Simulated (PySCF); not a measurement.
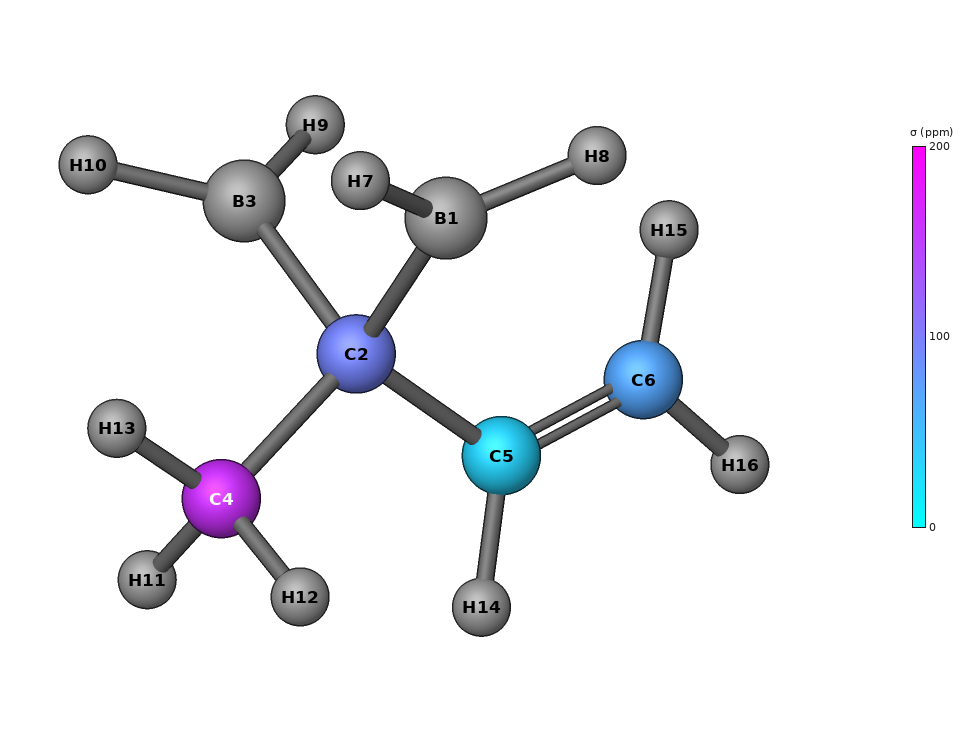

Atoms are coloured by their isotropic NMR shieldings (C only, the others grey). The computed structure is the end point of a GFN2-xTB optimisation. No frequency run is at hand to confirm it as a minimum. Level of theory: GIAO PBE0/pcSseg-1 NMR shielding, non-relativistic, gas phase (PySCF 2.14.0).

List the isotropic NMR shieldings of the C atoms.

| atom | σ (ppm) |
| --- | --- |
| C2 | 94.0 |
| C4 | 160.4 |
| C5 | 32.1 |
| C6 | 68.3 |

The geometry is semi-empirical. Around B such bond lengths and angles can be off by a tenth of an ångström or more and by several degrees, and values that hang on the shape move with them.

The PBE0/pcSseg-1 NMR shielding run behind this (16 atoms in its input) took 38 s on one thread of AMD EPYC, with a peak memory of 0.72 GiB. The host was shared with other jobs.
